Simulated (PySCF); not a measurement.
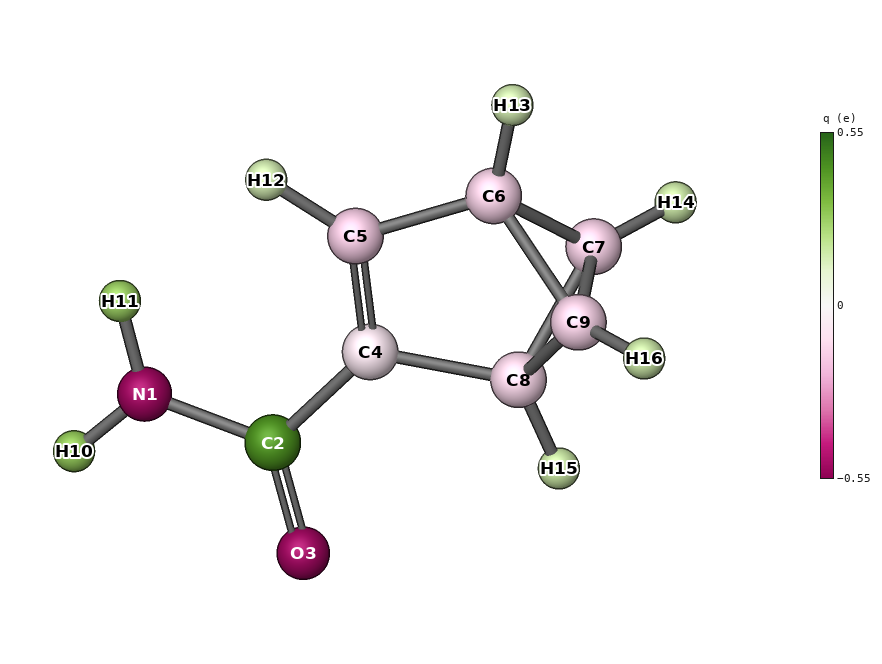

Atoms are coloured by their IAO charges. The geometry was computed by an optimisation with GFN2-xTB. No frequency run is at hand to confirm it as a minimum. Method: PBE0/pcSseg-1, gas phase (PySCF 2.14.0).

Give the IAO charges atom by atom.

```
atom  value (e)
  N1      −0.51
  C2       0.43
  O3      −0.51
  C4      −0.07
  C5      −0.16
  C6      −0.14
  C7      −0.14
  C8      −0.13
  C9      −0.14
 H10       0.28
 H11       0.27
 H12       0.15
 H13       0.15
 H14       0.16
 H15       0.17
 H16       0.17
```

Time and hardware: the PBE0/pcSseg-1 NMR shielding run behind this (16 atoms in its input) took 21 s on one thread of Intel Xeon 6975P-C, with a peak memory of 0.83 GiB. The host was shared with other jobs, which can slow a run.
